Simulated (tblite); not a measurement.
## Run report: C5H10N2SSi, geometry relaxation (part 1 of 2)

System: C5H10N2SSi, SMILES N#CCC1(N[SiH2]S)CC1.
Method: GFN2-xTB geometry optimisation, gas phase (tblite 0.8.0).

It belongs to a series of runs on one base structure; here: H on C replaced by CH2CN.

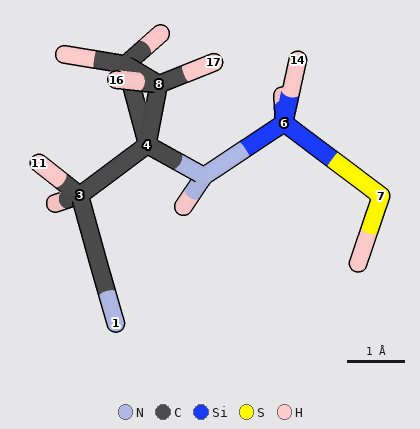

**Figure 1.** The input geometry (stick view, seen at a tilt; atoms are numbered from 1 in the order of the input).

Input file:
```
{"job": {"kind": "relax", "xc": "GFN2-xTB", "basis": "xTB"}, "charge": 0, "multiplicity": 1}
N     -0.757300    -3.571600    -0.391900
C     -1.046200    -2.485500    -0.690600
C     -1.395300    -1.133700    -1.053800
C     -0.562800    -0.099000    -0.320100
N      0.832900    -0.215600    -0.536000
Si     1.880100     0.920600     0.268900
S      3.607900    -0.145500     1.020700
C     -1.198700     0.563900     0.842000
C     -1.118800     1.308900    -0.455700
H     -1.205200    -0.948500    -2.132200
H     -2.466300    -0.902300    -0.832100
H      1.098500    -0.459400    -1.518200
H      2.415800     1.870500    -0.733200
H      1.323200     1.671100     1.368800
H      3.926400    -1.077800     0.009200
H     -2.258700     0.257400     1.102400
H     -0.659700     0.918200     1.730600
H     -0.416600     2.136600    -0.526100
H     -2.009000     1.400900    -1.114700
```

The first line tells a small driver script what to run in tblite; the rest is the geometry in Å.

Hardware: 1 CPU thread, shared host.

Command:
```bash
OMP_NUM_THREADS=1 python <driver script> task.json out
```

The program's output:
```
step      E/eV     max force
  0    -723.58538    2.517
  1    -723.61643    8.248
  2    -723.82705    1.887
  3    -723.89719    0.968
  4    -723.94056    0.505
  5    -724.00722    0.875
  6    -724.04041    0.755
  7    -724.06311    0.318
  8    -724.07417    0.327
  9    -724.08607    0.371
 10    -724.09686    0.315
 11    -724.10857    0.214
 12    -724.11988    0.317
 13    -724.13057    0.401
 14    -724.13842    0.290
 15    -724.14302    0.157
 16    -724.14603    0.139
 17    -724.14909    0.153
 18    -724.15300    0.182
 19    -724.15822    0.217
 20    -724.16445    0.213
 21    -724.17100    0.181
 22    -724.17641    0.291
 23    -724.18041    0.291
 24    -724.18542    0.176
 25    -724.18991    0.213
 26    -724.19249    0.160
 27    -724.19536    0.130
 28    -724.19835    0.129
 29    -724.20113    0.213
 30    -724.20362    0.232
 31    -724.20647    0.188
 32    -724.21139    0.307
 33    -724.21727    0.252
 34    -724.22187    0.437
 35    -724.22913    0.154
 36    -724.23382    0.433
 37    -724.23808    0.116
 38    -724.24051    0.139
 39    -724.24732    0.371
 40    -724.25123    0.197
 41    -724.25778    0.200
 42    -724.26635    0.281
 43    -724.27644    0.319
 44    -724.28533    0.276
 45    -724.27480    1.110
 46    -724.29507    0.174
 47    -724.29821    0.137
 48    -724.30583    0.302
 49    -724.30895    0.124
 50    -724.31353    0.259
 51    -724.31720    0.314
 52    -724.32365    0.348
 53    -724.32994    0.319
 54    -724.33560    0.180
 55    -724.33877    0.121
 56    -724.34097    0.105
 57    -724.34371    0.150
 58    -724.34760    0.155
 59    -724.35191    0.110
 60    -724.35473    0.101
 61    -724.35665    0.105
 62    -724.35829    0.100
 63    -724.36026    0.105
 64    -724.36217    0.091
 65    -724.36377    0.075
 66    -724.36499    0.064
 67    -724.36593    0.061
 68    -724.36658    0.054
 69    -724.36695    0.050
 70    -724.36717    0.029
 71    -724.36735    0.030
 72    -724.36756    0.033
 73    -724.36779    0.038
 74    -724.36806    0.039
 75    -724.36839    0.046
 76    -724.36882    0.054
 77    -724.36934    0.049
 78    -724.36985    0.050
 79    -724.37030    0.052
 80    -724.37074    0.051
 81    -724.37130    0.060
 82    -724.37209    0.080
 83    -724.37313    0.083
 84    -724.37415    0.065
 85    -724.37486    0.056
 86    -724.37519    0.039
 87    -724.37540    0.033
 88    -724.37558    0.032
 89    -724.37576    0.035
 90    -724.37591    0.029
 91    -724.37608    0.033
 92    -724.37622    0.037
 93    -724.37634    0.032
 94    -724.37646    0.029
 95    -724.37662    0.032
 96    -724.37682    0.034
 97    -724.37703    0.036
 98    -724.37725    0.036
 99    -724.37745    0.038
100    -724.37765    0.029
101    -724.37782    0.028
102    -724.37794    0.020
103    -724.37802    0.019
104    -724.37807    0.017
105    -724.37813    0.028
106    -724.37820    0.028
107    -724.37828    0.028
108    -724.37834    0.015
109    -724.37838    0.015
110    -724.37842    0.016
111    -724.37846    0.019
112    -724.37851    0.018
113    -724.37856    0.018
114    -724.37861    0.021
115    -724.37868    0.021
116    -724.37874    0.022
117    -724.37879    0.016
118    -724.37884    0.016
119    -724.37888    0.016
120    -724.37893    0.020
121    -724.37898    0.020
122    -724.37903    0.017
123    -724.37906    0.011
124    -724.37909    0.013
125    -724.37912    0.015
126    -724.37916    0.016
127    -724.37920    0.017
128    -724.37923    0.014
129    -724.37926    0.013
130    -724.37928    0.011
131    -724.37931    0.012
132    -724.37933    0.012
133    -724.37934    0.009
```

Trajectory as extended XYZ (Å, eV, eV/Å), 11 of the 134 frames kept, from step=0 to step=133:
```
19
Properties=species:S:1:pos:R:3:forces:R:3 step=0 energy=-723.58538
N    -0.7573   -3.5716   -0.3919   -0.6090   2.3540  -0.6520
C    -1.0462   -2.4855   -0.6906    0.4260  -2.0890   0.5490
C    -1.3953   -1.1337   -1.0538   -0.3700   0.2900  -0.3170
C    -0.5628   -0.0990   -0.3201   -0.1600   0.7190  -0.7870
N     0.8329   -0.2156   -0.5360    1.1150  -0.1210   0.1060
Si    1.8801    0.9206    0.2689    0.6840  -0.5070  -0.8860
S     3.6079   -0.1455    1.0207    0.2370  -0.7800  -0.8010
C    -1.1987    0.5639    0.8420   -1.4660   0.1630   1.0140
C    -1.1188    1.3089   -0.4557   -0.6930   0.1710  -0.6890
H    -1.2052   -0.9485   -2.1322   -0.2380  -0.4700   0.2850
H    -2.4663   -0.9023   -0.8321    0.6470  -0.5360  -0.2550
H     1.0985   -0.4594   -1.5182   -0.5370   0.2360   1.2300
H     2.4158    1.8705   -0.7332   -0.0940  -0.0850   0.1560
H     1.3232    1.6711    1.3688    0.0850  -0.1000   0.1950
H     3.9264   -1.0778    0.0092   -0.5760   1.0650   0.9360
H    -2.2587    0.2574    1.1024    1.4530   0.0220  -0.1270
H    -0.6597    0.9182    1.7306   -0.2310  -0.2820  -0.6680
H    -0.4166    2.1366   -0.5261   -0.2390  -0.2980  -0.1140
H    -2.0090    1.4009   -1.1147    0.5650   0.2480   0.8240
19
Properties=species:S:1:pos:R:3:forces:R:3 step=13 energy=-724.13057
N    -0.7552   -3.5348   -0.3829    0.1380  -0.1200   0.0700
C    -1.0016   -2.4622   -0.6840   -0.2030   0.3400  -0.0620
C    -1.3822   -1.1306   -1.1053    0.0420   0.0850  -0.0110
C    -0.6102   -0.0161   -0.3976    0.0810  -0.0050   0.0280
N     0.8135   -0.1803   -0.4519    0.1370   0.0610  -0.0390
Si    1.9679    0.9101    0.2346   -0.0980   0.0020  -0.0360
S     3.6519   -0.1589    1.0291   -0.0750   0.0810   0.0340
C    -1.2448    0.5921    0.8160   -0.0230  -0.1340   0.0190
C    -1.1949    1.3704   -0.4655   -0.0230  -0.0300  -0.1490
H    -1.2310   -1.0663   -2.1915    0.0300  -0.0030   0.0540
H    -2.4524   -0.9976   -0.9036    0.1160  -0.0810  -0.0510
H     1.1007   -0.5857   -1.3383   -0.0860  -0.0490   0.1920
H     2.4745    1.8626   -0.7660   -0.0240  -0.0580   0.0870
H     1.4542    1.5772    1.4181    0.0370   0.0140  -0.0530
H     3.8019   -0.9924    0.0239    0.0390  -0.1520  -0.1480
H    -2.1945    0.1782    1.1309    0.0740   0.0990   0.0230
H    -0.6164    0.9111    1.6310   -0.0660  -0.0650  -0.0140
H    -0.4938    2.1843   -0.5343    0.0770   0.0750   0.0620
H    -2.0973    1.5481   -1.0248   -0.1710  -0.0620  -0.0060
19
Properties=species:S:1:pos:R:3:forces:R:3 step=27 energy=-724.19536
N    -0.6185   -3.4056   -0.2903   -0.0040   0.0400  -0.0270
C    -0.9548   -2.3842   -0.6776   -0.0120  -0.0800   0.0680
C    -1.3538   -1.0880   -1.1674   -0.0030  -0.0140  -0.0240
C    -0.6311    0.0234   -0.4167   -0.0140   0.0020  -0.0390
N     0.7926   -0.1261   -0.4346    0.0040  -0.0590  -0.0800
Si    1.9751    0.9263    0.2223    0.0200  -0.0210   0.0250
S     3.6358   -0.2453    0.9319   -0.0120   0.0270  -0.0080
C    -1.2753    0.5780    0.8155   -0.0370   0.1090  -0.0270
C    -1.2551    1.3913   -0.4545    0.0090  -0.0010   0.0000
H    -1.1309   -1.0477   -2.2389    0.0610   0.0600  -0.0330
H    -2.4341   -0.9799   -1.0462   -0.0040  -0.0150   0.0330
H     1.0956   -0.8708   -1.0481   -0.0280   0.0570   0.1140
H     2.4992    1.8861   -0.7492    0.0020   0.0090  -0.0800
H     1.5223    1.6137    1.4183   -0.0020  -0.0210   0.0220
H     3.7602   -1.0787   -0.0888   -0.0540   0.0220  -0.0430
H    -2.2238    0.1791    1.1469    0.0740  -0.0250  -0.0070
H    -0.6159    0.8715    1.6155   -0.1010   0.0030   0.0260
H    -0.6038    2.2514   -0.5187   -0.0090  -0.0930   0.0690
H    -2.1933    1.5147   -0.9814    0.1100   0.0000   0.0100
19
Properties=species:S:1:pos:R:3:forces:R:3 step=40 energy=-724.25123
N    -0.5287   -3.3085   -0.2240   -0.0070  -0.0970   0.0110
C    -0.9010   -2.3266   -0.6742   -0.0090  -0.0830  -0.0020
C    -1.3039   -1.0526   -1.2097   -0.0400  -0.1110  -0.0810
C    -0.6275    0.0509   -0.4100   -0.0270  -0.0170  -0.0880
N     0.7938   -0.0969   -0.4634   -0.0360  -0.1080   0.0460
Si    1.9775    0.9520    0.1952    0.0190  -0.0130   0.0940
S     3.6250   -0.2936    0.7927    0.0190  -0.0430  -0.1200
C    -1.3348    0.5624    0.8167    0.1570  -0.0450  -0.0220
C    -1.2656    1.4019   -0.4290    0.0890   0.0540  -0.0140
H    -0.9981   -1.0026   -2.2595    0.0310   0.0260  -0.0240
H    -2.3887   -0.9774   -1.1641   -0.1150   0.0630   0.0430
H     1.0478   -1.0719   -0.5866   -0.0180   0.1540   0.1220
H     2.4571    1.8686   -0.8347   -0.0500   0.0630  -0.0200
H     1.5993    1.6150    1.4352    0.0350   0.0510  -0.0210
H     3.6039   -1.0894   -0.2708    0.0270   0.0540   0.0750
H    -2.2692    0.1061    1.1037   -0.0300   0.0420  -0.0150
H    -0.7247    0.8784    1.6469   -0.0220  -0.0740   0.0490
H    -0.6081    2.2563   -0.4148   -0.0360   0.0430  -0.0090
H    -2.1640    1.5372   -1.0114    0.0120   0.0420  -0.0250
19
Properties=species:S:1:pos:R:3:forces:R:3 step=53 energy=-724.32994
N    -0.5997   -3.3482   -0.2573   -0.0470  -0.0730  -0.0240
C    -0.9279   -2.3586   -0.7252    0.0420   0.0680  -0.0010
C    -1.2697   -1.0606   -1.2522    0.0020   0.0090  -0.0280
C    -0.6099    0.0139   -0.3885    0.0280   0.0020  -0.0590
N     0.7994   -0.1836   -0.2804   -0.0110   0.2990   0.1120
Si    1.9546    1.0018    0.1885    0.0570   0.0010  -0.1360
S     3.6891   -0.2166    0.5403    0.0840   0.1020   0.0440
C    -1.3935    0.5258    0.7871   -0.0040  -0.0380  -0.0250
C    -1.1661    1.4016   -0.4143    0.0050  -0.0440  -0.0110
H    -0.9123   -0.9865   -2.2837    0.0030  -0.0300  -0.0010
H    -2.3560   -0.9494   -1.2382    0.0060   0.0250  -0.0480
H     1.0007   -1.1107    0.0671   -0.0230  -0.2150  -0.0060
H     2.2130    1.9099   -0.9394   -0.0990  -0.1360   0.1470
H     1.7694    1.7254    1.4479    0.0040  -0.0380  -0.0860
H     3.4924   -1.0546   -0.4626    0.0090  -0.0160  -0.0350
H    -2.3812    0.1196    0.9472    0.0120   0.0670   0.0990
H    -0.8373    0.7405    1.6855   -0.0840   0.0520   0.0360
H    -0.4764    2.2230   -0.3151    0.0160   0.0050  -0.0030
H    -1.9984    1.6165   -1.0688   -0.0010  -0.0410   0.0250
19
Properties=species:S:1:pos:R:3:forces:R:3 step=66 energy=-724.36499
N    -0.7048   -3.4077   -0.3354   -0.0340  -0.0100  -0.0100
C    -0.9694   -2.3789   -0.7579    0.0550  -0.0200   0.0250
C    -1.2466   -1.0545   -1.2526    0.0050  -0.0040   0.0370
C    -0.6070   -0.0077   -0.3381   -0.0360  -0.0030   0.0270
N     0.7916   -0.2308   -0.1644   -0.0250  -0.0030  -0.0070
Si    1.9581    0.9765    0.1823   -0.0040   0.0160   0.0230
S     3.7991   -0.0919    0.4441   -0.0280  -0.0150  -0.0130
C    -1.4228    0.5407    0.8037   -0.0190   0.0390  -0.0270
C    -1.1397    1.3873   -0.4071    0.0160   0.0080  -0.0210
H    -0.8333   -0.9681   -2.2635   -0.0110   0.0090   0.0310
H    -2.3298   -0.9202   -1.2946    0.0150   0.0480  -0.0260
H     0.9693   -1.1732    0.1650    0.0120   0.0460   0.0020
H     2.0693    1.8607   -0.9750    0.0030  -0.0200  -0.0230
H     1.8179    1.7390    1.4221    0.0010  -0.0210  -0.0140
H     3.5627   -1.0261   -0.4639    0.0280   0.0100  -0.0020
H    -2.4299    0.1830    0.9611    0.0380  -0.0220  -0.0150
H    -0.8988    0.7848    1.7161   -0.0150  -0.0280  -0.0430
H    -0.4471    2.2066   -0.3088   -0.0160  -0.0090   0.0280
H    -1.9485    1.5897   -1.0952    0.0170  -0.0200   0.0280
```

Timing: the GFN2-xTB geometry optimisation behind this (19 atoms in its input) took 2.1 s (wall time) on one thread of Arm Neoverse N1, with a peak memory of 0.18 GiB. The machine was shared with other jobs, which can slow a run.
